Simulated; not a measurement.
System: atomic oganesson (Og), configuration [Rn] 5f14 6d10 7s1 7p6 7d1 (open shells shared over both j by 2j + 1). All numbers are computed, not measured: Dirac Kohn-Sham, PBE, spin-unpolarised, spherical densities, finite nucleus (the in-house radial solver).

```
Z 118
configuration [Rn] 5f14 6d10 7s1 7p6 7d1 6f0
relativity Dirac
functional pbe,pbe
spin unpolarised
j_filling average
nucleus finite rms 6.1352 fm
c 137.035999084
```

Wanted: the large and small radial components of the 7d5/2 spinor.

The spinor has κ = −3: the large component has l = 2 and 4 radial nodes (r = 0.113, 0.282, 0.636 and 1.65 bohr), the small one has l = 3. The small component carries 0.0011 % of the norm; ⟨r⟩ = 7.60 bohr and the eigenvalue is −0.589 eV.

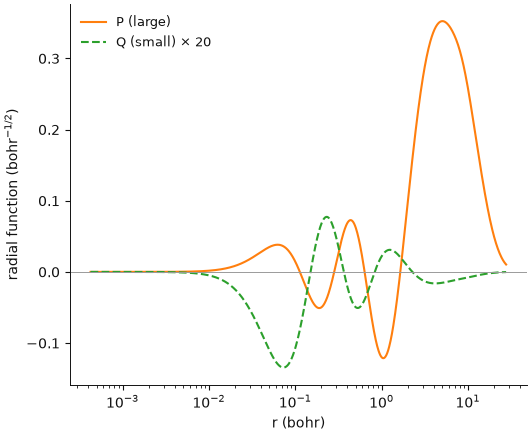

Run time: the run behind this took 0.29 s of wall time on one thread (processor not recorded).
